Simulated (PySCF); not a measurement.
**C₃H₁₀O₄S, a cluster of ions: interaction energy**

Wanted: the interaction energy for `C[O+](C)C` with `O=S([O-])O`.

Programs: PySCF 2.14.0. All values are calculated, for the isolated system unless a continuum is named. Atoms count from 0, parts from 1.

## (1) The system as given

18 atoms, charge 0, multiplicity 1; geometry: GFN2-xTB, rigid scan. Parts: 1 = atoms 0–12, `C[O+](C)C`, charge 1; 2 = atoms 13–17, `O=S([O-])O`, charge -1.

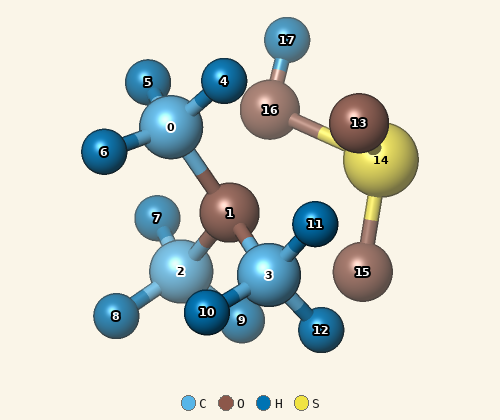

The starting geometry (carbon blue, oxygen brown, hydrogen blue, sulfur yellow), atoms numbered.

## (2) Counterpoise and decomposition: 2.23 Å

Job settings and geometry (Å):

```
{"job": {"kind": "inter", "xc": "wB97X-D3(BJ)", "basis": "def2-SVP"}, "charge": 0, "multiplicity": 1, "parts": [{"atoms": "0-12", "charge": 1, "multiplicity": 1}, {"atoms": "13-17", "charge": -1, "multiplicity": 1}]}
C      0.356821     1.008793     0.833665
O      0.460291    -0.389780     0.580321
C      1.433525    -0.753198    -0.398145
C     -0.810744    -1.006475     0.354697
H     -0.241861     1.103345     1.742091
H      1.359349     1.377165     1.044762
H     -0.093602     1.543106    -0.007690
H      2.372671    -0.280300    -0.117115
H      1.122902    -0.466244    -1.406279
H      1.559874    -1.833479    -0.292948
H     -1.278210    -0.635048    -0.561304
H     -1.410314    -0.803703     1.243567
H     -0.624525    -2.081499     0.325567
O     -0.211365    -0.600798     2.584900
S      0.975345    -1.485702     2.455689
O      0.864561    -2.341452     1.254759
O      2.243501    -0.296395     1.913062
H      2.566748     0.108025     2.717627
```

Method: wB97X-D3(BJ)/def2-SVP interaction energy, counterpoise and uncorrected, gas phase.

Run with:

```console
$ OMP_NUM_THREADS=1 python cluster_run.py task.json out
```

One launch serves the whole session: the jobs run in the order shown.

The log of the run:

```text
part 1, own basis, geometry of the cluster
coarse grid: 9928 points
cycle   1  E = -194.4981574737  dE =  8.279e-01  |g| = 3.826e-01  |ddm| = 3.168e+00
cycle   2  E = -194.5312910451  dE = -3.313e-02  |g| = 2.170e-01  |ddm| = 6.217e-01
cycle   3  E = -194.5420562501  dE = -1.077e-02  |g| = 2.639e-02  |ddm| = 1.974e-01
cycle   4  E = -194.5422160004  dE = -1.598e-04  |g| = 1.788e-02  |ddm| = 4.826e-02
cycle   5  E = -194.5422709372  dE = -5.494e-05  |g| = 2.694e-03  |ddm| = 1.205e-02
cycle   6  E = -194.5422727134  dE = -1.776e-06  |g| = 3.506e-04  |ddm| = 3.648e-03
final grid: 93184 points
cycle   7  E = -194.5754349773  dE = -1.966e-05  |g| = 6.781e-03  |ddm| = 1.685e-02
cycle   8  E = -194.5754345769  dE =  4.004e-07  |g| = 7.182e-03  |ddm| = 7.851e-03
cycle   9  E = -194.5754432491  dE = -8.672e-06  |g| = 3.090e-04  |ddm| = 3.920e-03
cycle  10  E = -194.5754432708  dE = -2.169e-08  |g| = 1.071e-04  |ddm| = 3.630e-04
cycle  11  E = -194.5754432738  dE = -3.012e-09  |g| = 8.937e-06  |ddm| = 1.089e-04
cycle  12  E = -194.5754432739  dE = -5.173e-11  |g| = 2.987e-06  |ddm| = 2.009e-05
converged SCF energy = -194.5754432739

part 2, own basis, geometry of the cluster
coarse grid: 5504 points
cycle   1  E = -623.7989471778  dE =  7.432e-01  |g| = 1.204e+00  |ddm| = 2.795e+00
cycle   2  E = -623.7332986135  dE =  6.565e-02  |g| = 1.371e+00  |ddm| = 1.984e+00
cycle   3  E = -624.0760422303  dE = -3.427e-01  |g| = 7.912e-02  |ddm| = 1.072e+00
cycle   4  E = -624.0769494927  dE = -9.073e-04  |g| = 4.383e-02  |ddm| = 9.134e-02
cycle   5  E = -624.0773132137  dE = -3.637e-04  |g| = 8.147e-03  |ddm| = 3.938e-02
cycle   6  E = -624.0773332028  dE = -1.999e-05  |g| = 1.789e-03  |ddm| = 1.569e-02
cycle   7  E = -624.0773346056  dE = -1.403e-06  |g| = 4.471e-04  |ddm| = 3.908e-03
final grid: 50744 points
cycle   8  E = -624.1732261321  dE = -1.848e-05  |g| = 5.826e-03  |ddm| = 1.907e-02
cycle   9  E = -624.1732261955  dE = -6.338e-08  |g| = 6.021e-03  |ddm| = 8.416e-03
cycle  10  E = -624.1732325384  dE = -6.343e-06  |g| = 4.145e-04  |ddm| = 4.285e-03
cycle  11  E = -624.1732325778  dE = -3.936e-08  |g| = 1.577e-04  |ddm| = 5.714e-04
cycle  12  E = -624.1732325830  dE = -5.287e-09  |g| = 9.197e-05  |ddm| = 2.193e-04
cycle  13  E = -624.1732325848  dE = -1.796e-09  |g| = 9.415e-06  |ddm| = 8.276e-05
cycle  14  E = -624.1732325849  dE = -5.298e-11  |g| = 4.275e-06  |ddm| = 2.677e-05
converged SCF energy = -624.1732325849

part 1, own basis, relaxed alone
coarse grid: 9928 points
cycle   1  E = -194.4964134085  dE =  7.580e-01  |g| = 3.931e-01  |ddm| = 3.163e+00
cycle   2  E = -194.5303444946  dE = -3.393e-02  |g| = 2.265e-01  |ddm| = 6.268e-01
cycle   3  E = -194.5419716297  dE = -1.163e-02  |g| = 2.861e-02  |ddm| = 2.031e-01
cycle   4  E = -194.5421354215  dE = -1.638e-04  |g| = 2.061e-02  |ddm| = 4.979e-02
cycle   5  E = -194.5422093563  dE = -7.393e-05  |g| = 2.654e-03  |ddm| = 1.352e-02
cycle   6  E = -194.5422111591  dE = -1.803e-06  |g| = 3.704e-04  |ddm| = 3.777e-03
final grid: 93184 points
cycle   7  E = -194.5758729560  dE = -1.793e-05  |g| = 7.228e-03  |ddm| = 1.706e-02
cycle   8  E = -194.5758719782  dE =  9.778e-07  |g| = 7.848e-03  |ddm| = 8.462e-03
cycle   9  E = -194.5758824221  dE = -1.044e-05  |g| = 3.172e-04  |ddm| = 4.269e-03
cycle  10  E = -194.5758824452  dE = -2.309e-08  |g| = 1.071e-04  |ddm| = 3.709e-04
cycle  11  E = -194.5758824482  dE = -3.027e-09  |g| = 8.479e-06  |ddm| = 1.141e-04
cycle  12  E = -194.5758824482  dE = -3.257e-11  |g| = 2.145e-06  |ddm| = 1.468e-05
converged SCF energy = -194.5758824482

part 2, own basis, relaxed alone
coarse grid: 5504 points
cycle   1  E = -623.8189546422  dE =  7.405e-01  |g| = 1.179e+00  |ddm| = 2.807e+00
cycle   2  E = -623.7763110573  dE =  4.264e-02  |g| = 1.299e+00  |ddm| = 1.876e+00
cycle   3  E = -624.0814458529  dE = -3.051e-01  |g| = 8.508e-02  |ddm| = 1.000e+00
cycle   4  E = -624.0825419040  dE = -1.096e-03  |g| = 4.270e-02  |ddm| = 9.395e-02
cycle   5  E = -624.0828929356  dE = -3.510e-04  |g| = 8.283e-03  |ddm| = 3.966e-02
cycle   6  E = -624.0829138681  dE = -2.093e-05  |g| = 2.010e-03  |ddm| = 1.668e-02
cycle   7  E = -624.0829152346  dE = -1.367e-06  |g| = 1.157e-03  |ddm| = 4.315e-03
final grid: 50744 points
cycle   8  E = -624.1790360087  dE = -1.825e-05  |g| = 5.993e-03  |ddm| = 1.923e-02
cycle   9  E = -624.1790359680  dE =  4.071e-08  |g| = 6.243e-03  |ddm| = 8.751e-03
cycle  10  E = -624.1790427666  dE = -6.799e-06  |g| = 5.439e-04  |ddm| = 4.462e-03
cycle  11  E = -624.1790428217  dE = -5.503e-08  |g| = 2.314e-04  |ddm| = 6.390e-04
cycle  12  E = -624.1790428324  dE = -1.070e-08  |g| = 9.567e-05  |ddm| = 2.607e-04
cycle  13  E = -624.1790428346  dE = -2.213e-09  |g| = 1.196e-05  |ddm| = 1.178e-04
cycle  14  E = -624.1790428346  dE = -5.070e-11  |g| = 9.176e-06  |ddm| = 2.738e-05
converged SCF energy = -624.1790428346

cluster
final grid: 143928 points
cycle   1  E = -818.8113886301  dE = -6.337e-02  |g| = 1.394e-01  |ddm| = 1.298e+00
cycle   2  E = -818.8141683268  dE = -2.780e-03  |g| = 1.198e-01  |ddm| = 2.810e-01
cycle   3  E = -818.8167227754  dE = -2.554e-03  |g| = 2.158e-02  |ddm| = 1.068e-01
cycle   4  E = -818.8168720018  dE = -1.492e-04  |g| = 6.646e-03  |ddm| = 4.649e-02
cycle   5  E = -818.8168860867  dE = -1.408e-05  |g| = 2.996e-03  |ddm| = 1.613e-02
cycle   6  E = -818.8168883195  dE = -2.233e-06  |g| = 1.023e-03  |ddm| = 4.521e-03
cycle   7  E = -818.8168886608  dE = -3.413e-07  |g| = 2.251e-04  |ddm| = 1.906e-03
cycle   8  E = -818.8168886956  dE = -3.481e-08  |g| = 7.969e-05  |ddm| = 8.263e-04
cycle   9  E = -818.8168886979  dE = -2.276e-09  |g| = 5.673e-05  |ddm| = 1.827e-04
cycle  10  E = -818.8168886988  dE = -9.370e-10  |g| = 1.094e-05  |ddm| = 9.596e-05
converged SCF energy = -818.8168886988

part 1 in the basis of the cluster
final grid: 143928 points
cycle   1  E = -194.5779452132  dE = -2.496e-03  |g| = 1.100e-02  |ddm| = 1.623e-01
cycle   2  E = -194.5780029613  dE = -5.775e-05  |g| = 2.326e-03  |ddm| = 1.931e-02
cycle   3  E = -194.5780059157  dE = -2.954e-06  |g| = 1.676e-03  |ddm| = 4.367e-03
cycle   4  E = -194.5780064230  dE = -5.073e-07  |g| = 2.560e-04  |ddm| = 1.193e-03
cycle   5  E = -194.5780064533  dE = -3.035e-08  |g| = 7.910e-05  |ddm| = 4.664e-04
cycle   6  E = -194.5780064554  dE = -2.024e-09  |g| = 1.565e-05  |ddm| = 1.166e-04
cycle   7  E = -194.5780064555  dE = -9.379e-11  |g| = 3.625e-06  |ddm| = 2.351e-05
converged SCF energy = -194.5780064555

part 2 in the basis of the cluster
final grid: 143928 points
cycle   1  E = -624.1988377296  dE = -2.560e-02  |g| = 5.787e-02  |ddm| = 9.132e-01
cycle   2  E = -624.2007362015  dE = -1.898e-03  |g| = 2.495e-02  |ddm| = 1.798e-01
cycle   3  E = -624.2009454471  dE = -2.092e-04  |g| = 2.005e-02  |ddm| = 5.184e-02
cycle   4  E = -624.2010433699  dE = -9.792e-05  |g| = 2.271e-03  |ddm| = 2.612e-02
cycle   5  E = -624.2010456498  dE = -2.280e-06  |g| = 1.067e-03  |ddm| = 4.631e-03
cycle   6  E = -624.2010460475  dE = -3.977e-07  |g| = 6.127e-04  |ddm| = 2.303e-03
cycle   7  E = -624.2010461428  dE = -9.528e-08  |g| = 6.713e-05  |ddm| = 8.580e-04
cycle   8  E = -624.2010461460  dE = -3.239e-09  |g| = 5.251e-05  |ddm| = 2.408e-04
cycle   9  E = -624.2010461466  dE = -6.229e-10  |g| = 1.404e-05  |ddm| = 5.687e-05
converged SCF energy = -624.2010461466

Interaction energy (kcal/mol)
  counterpoise      -33.536
  uncorrected       -52.591
  dispersion part    -9.793
  deformation         3.956
  binding           -29.580

Decomposition of the uncorrected value (kcal/mol)
  electrostatic    -199.066
  Pauli             199.487
  orbital           -43.219
  dispersion         -9.793

Charge of each part in the cluster: 0.941 -0.941
```

It took 84 s on 1 thread of Arm Neoverse N1, shared host; peak memory 0.64 GiB.

Contacts at this geometry (a selection, picked against the atoms' radii; other short pairs can be missing):

```tsv
atoms	distance (Å)	kind (by distance and angle)	angle (°)
O1···S14	2.23	inside the van der Waals sum	–
```

The decomposition goes in steps from the parts' own densities: electrostatics between them unchanged, then the rise on making their orbitals orthogonal (called Pauli here; it holds the exchange-correlation between the parts too, so it can be small or negative at long range), then orbital relaxation, then the dispersion term. Charges of the parts share the cluster's density out in proportion to the parts' own densities.

The SCF energies in the log hold no dispersion term; the tabulated energies do.

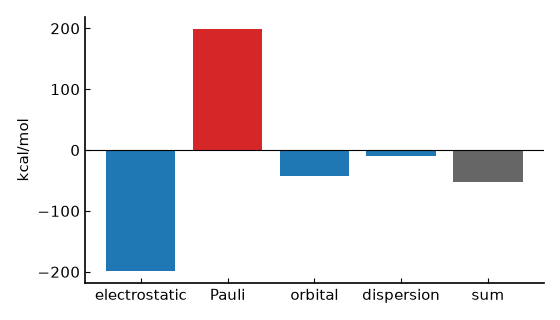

The terms of the uncorrected interaction energy.

The parts:

```tsv
part	SMILES	deformation (kcal/mol)	HOMO alone (eV)	charge in the cluster (e)
1	C[O+](C)C	0.25	-18.10	0.941
2	O=S([O-])O	3.70	-2.96	-0.941
```

## (3) Interaction energy: 2.37 Å

The job, as its differences from that of step 2:

```diff
@@ -14,6 +14,6 @@
 H     -0.624525    -2.081499     0.325567
-O     -0.211365    -0.600798     2.584900
-S      0.975345    -1.485702     2.455689
-O      0.864561    -2.341452     1.254759
-O      2.243501    -0.296395     1.913062
-H      2.566748     0.108025     2.717627
+O     -0.179174    -0.669294     2.702111
+S      1.007536    -1.554197     2.572900
+O      0.896752    -2.409947     1.371970
+O      2.275692    -0.364890     2.030273
+H      2.598939     0.039529     2.834838
```

Method: wB97X-D3(BJ)/def2-SVP interaction energy, counterpoise and uncorrected, gas phase.

The log of the run:

```text
part 1, own basis, geometry of the cluster: E = -194.5754432739 (as before)

part 2, own basis, geometry of the cluster: E = -624.1732325849 (as before)

part 1, own basis, relaxed alone: E = -194.5758824482 (as before)

part 2, own basis, relaxed alone: E = -624.1790428346 (as before)

cluster
final grid: 143928 points
cycle   1  E = -818.8657487752  dE = -5.095e-02  |g| = 1.181e-01  |ddm| = 1.164e+00
cycle   2  E = -818.8680151167  dE = -2.266e-03  |g| = 9.887e-02  |ddm| = 2.525e-01
cycle   3  E = -818.8697665832  dE = -1.751e-03  |g| = 1.897e-02  |ddm| = 8.719e-02
cycle   4  E = -818.8698803800  dE = -1.138e-04  |g| = 5.256e-03  |ddm| = 4.129e-02
cycle   5  E = -818.8698902038  dE = -9.824e-06  |g| = 2.118e-03  |ddm| = 1.396e-02
cycle   6  E = -818.8698913495  dE = -1.146e-06  |g| = 9.409e-04  |ddm| = 3.506e-03
cycle   7  E = -818.8698915937  dE = -2.441e-07  |g| = 1.790e-04  |ddm| = 1.465e-03
cycle   8  E = -818.8698916162  dE = -2.255e-08  |g| = 5.470e-05  |ddm| = 6.384e-04
cycle   9  E = -818.8698916175  dE = -1.275e-09  |g| = 4.471e-05  |ddm| = 1.439e-04
cycle  10  E = -818.8698916180  dE = -5.180e-10  |g| = 8.790e-06  |ddm| = 6.197e-05
converged SCF energy = -818.8698916180

part 1 in the basis of the cluster
final grid: 143928 points
cycle   1  E = -194.5775270743  dE = -2.078e-03  |g| = 1.016e-02  |ddm| = 1.596e-01
cycle   2  E = -194.5775795521  dE = -5.248e-05  |g| = 2.314e-03  |ddm| = 1.839e-02
cycle   3  E = -194.5775823388  dE = -2.787e-06  |g| = 1.876e-03  |ddm| = 4.137e-03
cycle   4  E = -194.5775829753  dE = -6.365e-07  |g| = 2.054e-04  |ddm| = 1.260e-03
cycle   5  E = -194.5775830018  dE = -2.647e-08  |g| = 5.026e-05  |ddm| = 4.823e-04
cycle   6  E = -194.5775830027  dE = -9.092e-10  |g| = 1.255e-05  |ddm| = 7.977e-05
converged SCF energy = -194.5775830027

part 2 in the basis of the cluster
final grid: 143928 points
cycle   1  E = -624.1966530981  dE = -2.342e-02  |g| = 5.505e-02  |ddm| = 8.343e-01
cycle   2  E = -624.1984661493  dE = -1.813e-03  |g| = 2.286e-02  |ddm| = 1.670e-01
cycle   3  E = -624.1986615181  dE = -1.954e-04  |g| = 1.915e-02  |ddm| = 4.888e-02
cycle   4  E = -624.1987514558  dE = -8.994e-05  |g| = 2.172e-03  |ddm| = 2.438e-02
cycle   5  E = -624.1987536530  dE = -2.197e-06  |g| = 9.990e-04  |ddm| = 4.523e-03
cycle   6  E = -624.1987540185  dE = -3.654e-07  |g| = 5.915e-04  |ddm| = 2.249e-03
cycle   7  E = -624.1987541055  dE = -8.706e-08  |g| = 6.351e-05  |ddm| = 7.944e-04
cycle   8  E = -624.1987541085  dE = -3.027e-09  |g| = 4.651e-05  |ddm| = 2.242e-04
cycle   9  E = -624.1987541090  dE = -5.006e-10  |g| = 1.455e-05  |ddm| = 5.221e-05
converged SCF energy = -624.1987541090

Interaction energy (kcal/mol)
  counterpoise      -67.618
  uncorrected       -84.973
  dispersion part    -8.912
  deformation         3.956
  binding           -63.662

Decomposition of the uncorrected value (kcal/mol)
  electrostatic    -165.514
  Pauli             124.021
  orbital           -34.569
  dispersion         -8.912

Charge of each part in the cluster: 0.948 -0.948
```

It took 69 s on 1 thread of Arm Neoverse N1, shared host; peak memory 0.64 GiB.

In short: -67.62 kcal/mol with counterpoise, basis-set superposition error 17.36.

## (4) Counterpoise and decomposition: 2.51 Å

The job, as its differences from that of step 3:

```diff
@@ -14,6 +14,6 @@
 H     -0.624525    -2.081499     0.325567
-O     -0.179174    -0.669294     2.702111
-S      1.007536    -1.554197     2.572900
-O      0.896752    -2.409947     1.371970
-O      2.275692    -0.364890     2.030273
-H      2.598939     0.039529     2.834838
+O     -0.146983    -0.737789     2.819321
+S      1.039727    -1.622692     2.690110
+O      0.928943    -2.478442     1.489180
+O      2.307883    -0.433385     2.147483
+H      2.631130    -0.028966     2.952048
```

Level: wB97X-D3(BJ)/def2-SVP interaction energy, counterpoise and uncorrected, gas phase.

The log of the run:

```text
part 1, own basis, geometry of the cluster: E = -194.5754432739 (as before)

part 2, own basis, geometry of the cluster: E = -624.1732325849 (as before)

part 1, own basis, relaxed alone: E = -194.5758824482 (as before)

part 2, own basis, relaxed alone: E = -624.1790428346 (as before)

cluster
final grid: 143928 points
cycle   1  E = -818.8985073170  dE = -4.311e-02  |g| = 1.028e-01  |ddm| = 1.059e+00
cycle   2  E = -818.9005052170  dE = -1.998e-03  |g| = 8.359e-02  |ddm| = 2.319e-01
cycle   3  E = -818.9017701062  dE = -1.265e-03  |g| = 1.745e-02  |ddm| = 7.441e-02
cycle   4  E = -818.9018667074  dE = -9.660e-05  |g| = 4.351e-03  |ddm| = 3.870e-02
cycle   5  E = -818.9018744596  dE = -7.752e-06  |g| = 1.424e-03  |ddm| = 1.280e-02
cycle   6  E = -818.9018750610  dE = -6.014e-07  |g| = 8.228e-04  |ddm| = 2.987e-03
cycle   7  E = -818.9018752289  dE = -1.680e-07  |g| = 1.662e-04  |ddm| = 1.156e-03
cycle   8  E = -818.9018752460  dE = -1.710e-08  |g| = 3.971e-05  |ddm| = 5.431e-04
cycle   9  E = -818.9018752470  dE = -9.607e-10  |g| = 3.076e-05  |ddm| = 1.299e-04
converged SCF energy = -818.9018752470

part 1 in the basis of the cluster
final grid: 143928 points
cycle   1  E = -194.5772005232  dE = -1.754e-03  |g| = 9.574e-03  |ddm| = 1.586e-01
cycle   2  E = -194.5772494140  dE = -4.889e-05  |g| = 2.400e-03  |ddm| = 1.756e-02
cycle   3  E = -194.5772521014  dE = -2.687e-06  |g| = 2.137e-03  |ddm| = 4.049e-03
cycle   4  E = -194.5772529353  dE = -8.339e-07  |g| = 1.770e-04  |ddm| = 1.401e-03
cycle   5  E = -194.5772529590  dE = -2.374e-08  |g| = 2.720e-05  |ddm| = 4.998e-04
cycle   6  E = -194.5772529594  dE = -3.674e-10  |g| = 7.834e-06  |ddm| = 5.339e-05
converged SCF energy = -194.5772529594

part 2 in the basis of the cluster
final grid: 143928 points
cycle   1  E = -624.1946896526  dE = -2.146e-02  |g| = 5.247e-02  |ddm| = 7.572e-01
cycle   2  E = -624.1964195803  dE = -1.730e-03  |g| = 2.113e-02  |ddm| = 1.549e-01
cycle   3  E = -624.1966044631  dE = -1.849e-04  |g| = 1.830e-02  |ddm| = 4.636e-02
cycle   4  E = -624.1966871127  dE = -8.265e-05  |g| = 2.092e-03  |ddm| = 2.292e-02
cycle   5  E = -624.1966892263  dE = -2.114e-06  |g| = 9.528e-04  |ddm| = 4.418e-03
cycle   6  E = -624.1966895705  dE = -3.442e-07  |g| = 5.684e-04  |ddm| = 2.194e-03
cycle   7  E = -624.1966896503  dE = -7.979e-08  |g| = 6.028e-05  |ddm| = 7.454e-04
cycle   8  E = -624.1966896531  dE = -2.843e-09  |g| = 4.163e-05  |ddm| = 2.095e-04
cycle   9  E = -624.1966896535  dE = -4.060e-10  |g| = 1.501e-05  |ddm| = 4.913e-05
converged SCF energy = -624.1966896535

Interaction energy (kcal/mol)
  counterpoise      -88.301
  uncorrected      -104.156
  dispersion part    -8.022
  deformation         3.956
  binding           -84.346

Decomposition of the uncorrected value (kcal/mol)
  electrostatic    -142.592
  Pauli              75.626
  orbital           -29.168
  dispersion         -8.022

Charge of each part in the cluster: 0.954 -0.954
```

Wall time 71 s (1 thread of Arm Neoverse N1, shared host); peak memory 0.6 GiB.

Counterpoise interaction energy: -88.30 kcal/mol.

## (5) Counterpoise and decomposition: 2.65 Å

The job, as its differences from that of step 4:

```diff
@@ -14,6 +14,6 @@
 H     -0.624525    -2.081499     0.325567
-O     -0.146983    -0.737789     2.819321
-S      1.039727    -1.622692     2.690110
-O      0.928943    -2.478442     1.489180
-O      2.307883    -0.433385     2.147483
-H      2.631130    -0.028966     2.952048
+O     -0.114792    -0.806284     2.936532
+S      1.071917    -1.691187     2.807321
+O      0.961134    -2.546937     1.606391
+O      2.340074    -0.501880     2.264694
+H      2.663321    -0.097461     3.069259
```

With the program's defaults for keys left out, this is: wB97X-D3(BJ)/def2-SVP interaction energy, counterpoise and uncorrected, gas phase.

The log of the run:

```text
part 1, own basis, geometry of the cluster: E = -194.5754432739 (as before)

part 2, own basis, geometry of the cluster: E = -624.1732325849 (as before)

part 1, own basis, relaxed alone: E = -194.5758824482 (as before)

part 2, own basis, relaxed alone: E = -624.1790428346 (as before)

cluster
final grid: 143928 points
cycle   1  E = -818.9166594963  dE = -3.788e-02  |g| = 9.182e-02  |ddm| = 9.740e-01
cycle   2  E = -818.9185165158  dE = -1.857e-03  |g| = 7.241e-02  |ddm| = 2.172e-01
cycle   3  E = -818.9194782745  dE = -9.618e-04  |g| = 1.656e-02  |ddm| = 6.611e-02
cycle   4  E = -818.9195665172  dE = -8.824e-05  |g| = 3.781e-03  |ddm| = 3.759e-02
cycle   5  E = -818.9195731693  dE = -6.652e-06  |g| = 9.419e-04  |ddm| = 1.222e-02
cycle   6  E = -818.9195735643  dE = -3.949e-07  |g| = 5.473e-04  |ddm| = 2.801e-03
cycle   7  E = -818.9195736412  dE = -7.692e-08  |g| = 1.986e-04  |ddm| = 9.016e-04
cycle   8  E = -818.9195736562  dE = -1.499e-08  |g| = 3.532e-05  |ddm| = 4.475e-04
cycle   9  E = -818.9195736571  dE = -9.234e-10  |g| = 1.301e-05  |ddm| = 1.252e-04
converged SCF energy = -818.9195736571

part 1 in the basis of the cluster
final grid: 143928 points
cycle   1  E = -194.5769622503  dE = -1.518e-03  |g| = 9.183e-03  |ddm| = 1.553e-01
cycle   2  E = -194.5770088648  dE = -4.661e-05  |g| = 2.528e-03  |ddm| = 1.656e-02
cycle   3  E = -194.5770115210  dE = -2.656e-06  |g| = 2.348e-03  |ddm| = 4.060e-03
cycle   4  E = -194.5770125421  dE = -1.021e-06  |g| = 1.647e-04  |ddm| = 1.545e-03
cycle   5  E = -194.5770125633  dE = -2.120e-08  |g| = 3.117e-05  |ddm| = 5.012e-04
cycle   6  E = -194.5770125636  dE = -3.737e-10  |g| = 1.097e-05  |ddm| = 5.025e-05
converged SCF energy = -194.5770125636

part 2 in the basis of the cluster
final grid: 143928 points
cycle   1  E = -624.1929459844  dE = -1.971e-02  |g| = 5.007e-02  |ddm| = 6.850e-01
cycle   2  E = -624.1945947422  dE = -1.649e-03  |g| = 1.968e-02  |ddm| = 1.442e-01
cycle   3  E = -624.1947712511  dE = -1.765e-04  |g| = 1.749e-02  |ddm| = 4.434e-02
cycle   4  E = -624.1948472849  dE = -7.603e-05  |g| = 2.028e-03  |ddm| = 2.170e-02
cycle   5  E = -624.1948493116  dE = -2.027e-06  |g| = 9.290e-04  |ddm| = 4.312e-03
cycle   6  E = -624.1948496438  dE = -3.322e-07  |g| = 5.466e-04  |ddm| = 2.138e-03
cycle   7  E = -624.1948497179  dE = -7.413e-08  |g| = 5.751e-05  |ddm| = 7.146e-04
cycle   8  E = -624.1948497206  dE = -2.659e-09  |g| = 3.869e-05  |ddm| = 1.973e-04
cycle   9  E = -624.1948497209  dE = -3.614e-10  |g| = 1.515e-05  |ddm| = 4.779e-05
converged SCF energy = -624.1948497209

Interaction energy (kcal/mol)
  counterpoise      -99.839
  uncorrected      -114.387
  dispersion part    -7.148
  deformation         3.956
  binding           -95.883

Decomposition of the uncorrected value (kcal/mol)
  electrostatic    -126.839
  Pauli              45.196
  orbital           -25.596
  dispersion         -7.148

Charge of each part in the cluster: 0.960 -0.960
```

Wall time 70 s (1 thread of Arm Neoverse N1, shared host); peak memory 0.6 GiB.

In short: -99.84 kcal/mol with counterpoise, basis-set superposition error 14.55.

[end of part 1 of 3]
